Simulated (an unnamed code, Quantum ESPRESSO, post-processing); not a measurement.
# 1T-TaSSe, 1 layer: response to a perpendicular field, part 5 of 6

How does 1T-TaSSe, 1 layer respond to a gate-like field without added charge?

Quantum ESPRESSO 7.5; plane-wave DFT, PBE, GBRV ultrasoft pseudopotentials; geometry and cross-check by the unnamed code with PAW datasets.

So far. Step 12 (Electrostatic potential): The slope in the vacuum is -0.200 eV/Å for an applied -0.20 V/Å, as it should be. Step 13 (Band structure: field -0.2 V/Å): Upper empty bands that drop with the field can be states of the vacuum, held by the sawtooth; they depend on the cell's width.

## 14. Density by pp.x

plot_num = 0 writes the valence density.

Contents of f0.rho.in:

```
&inputpp
  prefix = 'f0'
  outdir = './out'
  filplot = 'f0.rho.dat'
  plot_num = 0
/
```

Command:

```sh
OMP_NUM_THREADS=1 mpirun -n 4 pp.x -in f0.rho.in > f0.rho.out
```

Numbers of over 12 decimals in the logs are rounded to 6 here.

The program printed:

```text
[banner, memory and clock lines left out]
Program POST-PROC v.7.5 starts

          URL

     ./out/f0.save/

     IMPORTANT: XC functional enforced from input :
     Exchange-correlation= PBE
                           (   1   4   3   4   0   0   0)
     Any further DFT definition will be discarded
     Please, verify this is what you really want

     negative rho (up, down):  9.713E-02 0.000E+00

     Adding external electric field

     Computed dipole along edir(3) :
        Dipole               -0.0437 Ry au,         -0.1112 Debye
        Dipole field         -0.0004 Ry au,

        Potential amp.        0.0288 Ry
        Total length         37.4157 bohr

     Calling punch_plot, plot_num =   0
     Writing data to file  f0.rho.dat
     Message from routine chdens:
     namelist plot not found or invalid, exiting
```

Numbers from this step:

| Item | Value |
| --- | --- |
| electrons by integration | 25.00 e |

Mean over planes. Table of valence density, planar mean by z:

```
z (Å)  valence density, planar mean (e/Å³)
    5                               3.6e-5
    6                               6.7e-4
    7                               0.0138
    8                                0.216
    9                                0.359
   10                                0.791
   11                                0.631
   12                                0.388
   13                               0.0763
   14                              0.00307
   15                               1.3e-4
   16                               6.2e-6
```

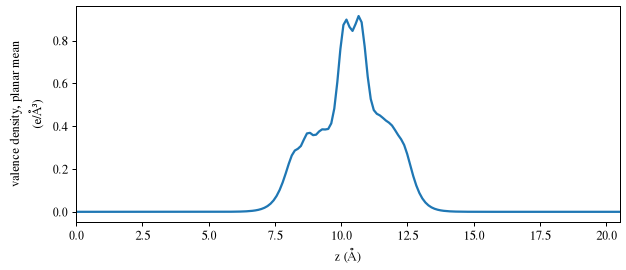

Valence density, planar mean, plotted against z.

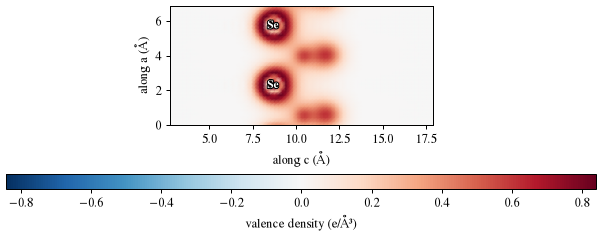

Valence density in the ca plane at fractional y = 0.333, with atoms of Se within 0.2 Å of it. It is the smooth field of the valence electrons, not physical close to the nuclei. The far vacuum is left out of the map.

The density integrates to 25.000 electrons, as the 25 of the input ask.

## 15. Density by pp.x

Contents of f2.rho.in:

```
&inputpp
  prefix = 'f2'
  outdir = './out'
  filplot = 'f2.rho.dat'
  plot_num = 0
/
```

Command:

```sh
OMP_NUM_THREADS=1 mpirun -n 4 pp.x -in f2.rho.in > f2.rho.out
```

## 16. Charge moved by a field of 0.2 V/Å

This step gave:

```
largest charge moved across a plane : 0.001119 e/Å²
dipole step                         : -1.043 eV
```

Table of planar mean by z:

| z (Å) | planar mean (e/Å³) |
| --- | --- |
| 2 | 1.4e-8 |
| 3 | 1.1e-7 |
| 4 | 9.0e-7 |
| 5 | 7.8e-6 |
| 6 | 6.2e-5 |
| 7 | 3.8e-4 |
| 8 | 5.7e-4 |
| 9 | 1.5e-4 |
| 10 | -1.8e-4 |
| 11 | 1.1e-4 |
| 12 | -1.7e-4 |
| 13 | -7.0e-4 |
| 14 | -1.4e-4 |
| 15 | -1.6e-5 |
| 16 | -1.4e-6 |
| 17 | -1.3e-7 |
| 18 | -1.3e-8 |

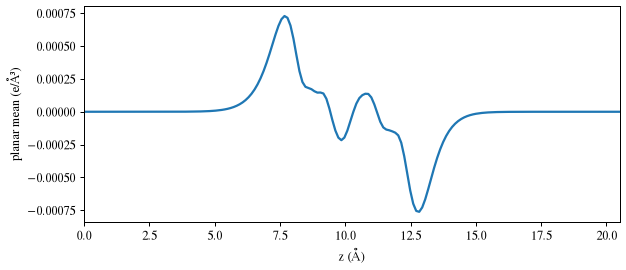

Planar mean, plotted against z.

Table of running integral, electrons below z by z:

```
z (Å)  running integral, electrons below z (e/Å²)
    2                                      7.4e-9
    4                                      4.8e-7
    6                                      3.4e-5
    8                                      8.5e-4
   10                                     0.00102
   12                                      9.8e-4
   14                                      5.7e-5
   16                                      5.2e-7
   18                                      4.5e-9
```

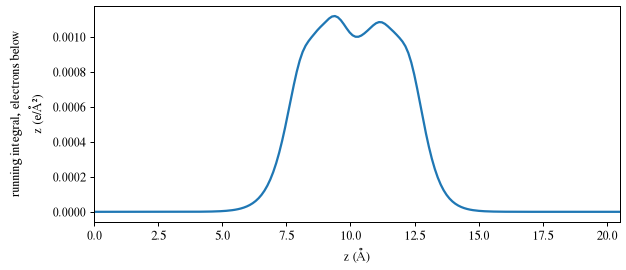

Running integral, electrons below z, plotted against z.

## 17. Polarisability from the dipole between 0 and 0.1 V/A

Read from the output:

* change of slope in the vacuum: 0.10000 eV/Å
* polarisability a cell: 4.266 Å³
* sheet polarisability 4πα/A: 5.223 Å

Change of the potential energy, second field less first against z:

```csv
z (Å),"change of the potential energy, second field less first (eV)"
0,-0.376
2,-0.561
4,-0.361
6,-0.162
8,-0.0150
10,-0.00255
12,0.00906
14,0.119
16,0.317
18,0.517
20,0.670
```

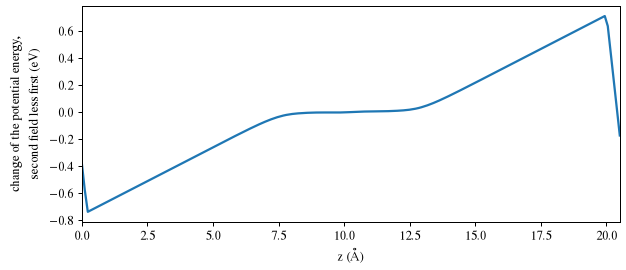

Change of the potential energy, second field less first against z.

## 18. Dipole against field

Table of dipole along the normal, dipole moment by applied field:

| applied field (V/Å) | dipole along the normal, dipole moment (e·Å) |
| --- | --- |
| -0.200 | -0.0822 |
| 0.000 | -0.0232 |
| 0.100 | 0.00647 |
| 0.200 | 0.0360 |

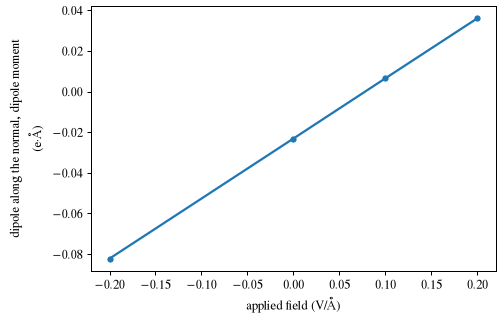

Dipole along the normal, dipole moment against applied field.

## 19. The same in the unnamed code: field 0.1 V/Å

A second code with its own PAW datasets, on the same atoms.

Level of this step: plane-wave DFT, PBE, unnamed-code PAW (unnamed code).

Contents of input.yaml:

```yaml
crystal:
  lattice:
    - [3.4426152406, 0.0, 0.0]
    - [-1.7213076203, 2.9813922538, 0.0]
    - [0.0, 0.0, 20.6245384144]
  atoms:
    - { symbol: Se, position: [0.6666666667, 0.3333333333, 0.4230857622] }
    - { symbol: Ta, position: [0.0, 0.0, 0.5051368319] }
    - { symbol: S, position: [0.3333333333, 0.6666666667, 0.5771449806] }
kpoints:
  mp_grid: { grid: [12, 12, 1] }
hamiltonian:
  xc: pbe
scf:
  occupations: { method: fermi_dirac, width: 0.054 }
  convergence: { dr2_threshold: 1.0e-09 }
efield:
  axis: 3
  dipole_correction: true
  ramp_position: 0.97
  ramp_width: 0.04
  amplitude: 0.1
output:
  write_potential: true
  write_density: true
  volumetric_format: npy
```

Command:

```sh
dft run input.yaml --threads 4 --pin off --max-ram 8192MiB --backend cpu --events-out ev --progress --plain --runs-dir out
```

The program printed:

```text
[...]
Crystal: 3 atoms, lattice volume = 211.686 Å³
Basis set: ecut = 420 eV, 4101 PW (Γ)
Bands: 22, of which v1, the nominal top of the filled ones, is band 18 counted from 1 (17 counted from 0)
Symmetry: 6 space group operations
[...]
k-points: 19 of 144 (time reversal used)
[...]
SCF iter   1: F=—  HF=-16306.609609 eV  |F-HF|=—  |Δ(HF+E_count)|=         —  Δρ=2.41e-2  dr2=1.72e0  ethr=3.10e-3  p=0.031 e·Å  D=2.62e-2 V/Å  ΔV_dip=-0.54 eV  dr2_dipole=1.95e-2  V_vac-E_F(+/−)=6.30/4.97 eV  ⟨swp⟩=9.1  Hψ=2269  notcnv=0
[...]
SCF iter  10: F=-16306.138015 eV  HF=-16306.138015 eV  |F-HF|=2.75e-10  |Δ(HF+E_count)|=   2.89e-9  Δρ=2.88e-7  dr2=2.70e-10  ethr=2.86e-12  p=0.006 e·Å  D=5.49e-3 V/Å  ΔV_dip=-0.11 eV  dr2_dipole=3.85e-12  V_vac-E_F(+/−)=5.66/3.89 eV  ⟨swp⟩=4.5  Hψ=1401  notcnv=0
SCF 1 converged in 10 iterations: F = -16306.138015 eV  dr2 = 2.70e-10
[...]
WARN: The output density's exchange-correlation potential varies sharply where the density is thin. Do not read a vacuum level from v_tot or v_xc, or from such a field of the output density. On a cell that repeats whose density bears no net charge and no dipole along the vacuum's axis use v_es (v_loc + v_h of the components); under efield.dipole_correction with no amplitude use v_es + v_field, which holds any externa [...]
SCF converged after 10 iterations
Free energy (F): -16306.138015 eV
[...]
Internal energy: -16306.121698 eV  (E = F + TS)
E sigma→0 (E₀):  -16306.129856 eV
Entropy (-TS):   -0.016316 eV (-5.439 meV/atom)
Fermi energy:    -0.098958 eV
Dipole field:    D = 0.005492 V/Å  (p = 0.006424 e·Å, saw-weighted, corrected)
Work function:   not extracted (applied field tilts the vacuum); planar V_es + V_field profile in the machine report
[...]
--- Band table (eV; the first three rows and the last of 19) ---
  k-point 0: bands = [... 14 lower, -2.7166, -0.5070, -0.5070, -0.0096, -0.0096, 0.2188, 3.6194, 3.7987]
  k-point 1: bands = [... 14 lower, -2.4540, -1.3986, -0.9767, 0.0216, 0.4760, 0.5964, 3.3699, 3.7552]
  k-point 2: bands = [... 14 lower, -2.7703, -2.1297, -1.4996, -0.2242, 1.0101, 1.0383, 2.9755, 3.7250]
  k-point 18: bands = [... 14 lower, -3.6257, -3.5780, -3.5351, 1.1634, 1.3389, 1.3788, 3.9207, 4.0933]
```

Run time: 3.8 s. Hardware: 4 threads; peak memory 0.49 GiB; 14 s of CPU time.

Read from the output:

| Property | Result |
| --- | --- |
| free energy | -16306.1380 eV |
| energy at zero smearing | -16306.1299 eV |
| smearing term TS | 0.01632 eV |
| Fermi energy | -0.09896 eV |
| dipole along the normal | 0.006424 e·Å |

At 0.1 V/Å the unnamed code's dipole is 0.0064 e Å against 0.0065 from pw.x.

## 20. The same in the unnamed code: field -0.1 V/Å

input.yaml is the input of step 19 with these lines changed:

```diff
@@ -21,3 +21,3 @@
   ramp_width: 0.04
-  amplitude: 0.1
+  amplitude: -0.1
 output:
```

The program printed:

```text
[...]
Crystal: 3 atoms, lattice volume = 211.686 Å³
Basis set: ecut = 420 eV, 4101 PW (Γ)
Bands: 22, of which v1, the nominal top of the filled ones, is band 18 counted from 1 (17 counted from 0)
Symmetry: 6 space group operations
[...]
k-points: 19 of 144 (time reversal used)
[...]
--- Band table (eV; the first three rows and the last of 19) ---
  k-point 0: bands = [... 14 lower, -2.7287, -0.5248, -0.5248, -0.0297, -0.0297, 0.1910, 3.7781, 3.7781]
  k-point 1: bands = [... 14 lower, -2.4675, -1.4156, -0.9944, -0.0015, 0.4563, 0.5726, 3.3614, 3.7346]
  k-point 2: bands = [... 14 lower, -2.7884, -2.1414, -1.5162, -0.2479, 0.9908, 1.0187, 2.9540, 3.7041]
  k-point 18: bands = [... 14 lower, -3.6698, -3.5751, -3.5549, 1.1422, 1.3207, 1.3629, 3.9096, 4.0603]
[key lines of the parts left out:]
SCF converged after 10 iterations
Free energy (F): -16306.142639 eV
Fermi energy:    -0.120990 eV
Dipole field:    D = -0.045017 V/Å  (p = -0.052663 e·Å, saw-weighted, corrected)
```

Wall time 3.8 s (4 threads); peak memory 0.49 GiB; 14 s of CPU time.

Numbers from this step:

```
free energy             : -16306.1426 eV
energy at zero smearing : -16306.1346 eV
smearing term TS        : 0.01618 eV
Fermi energy            : -0.1210 eV
dipole along the normal : -0.05266 e·Å
```

## 21. Dipole against field, the unnamed code

Table of dipole along the normal, dipole moment by applied field:

```csv
applied field (V/Å),"dipole along the normal, dipole moment (e·Å)"
-0.1000,-0.0527
0.0000,-0.0231
0.1000,0.00642
```

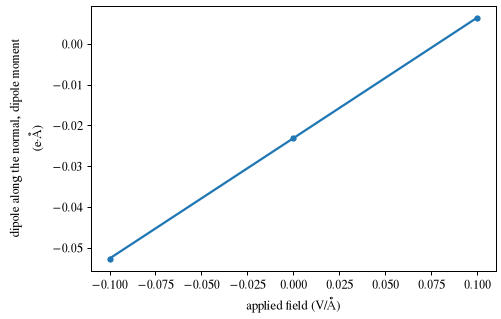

Dipole along the normal, dipole moment against applied field.

[end of part 5 of 6]

[Logs are printed without paths, hosts, clocks, repeated set-up lines and the standing remarks that a program may print on its own settings, such as how far it seeks lower states.]

[Hosts, paths, dates, database ids (printed as entryN), source tags and the programs' standing remarks are cut or masked in the printed files.]

[Maps of the electrostatic potential energy from the unnamed code leave out the sawtooth potential of an applied field or a dipole correction, so their vacuum need not be flat; planar profiles and work functions include it.]
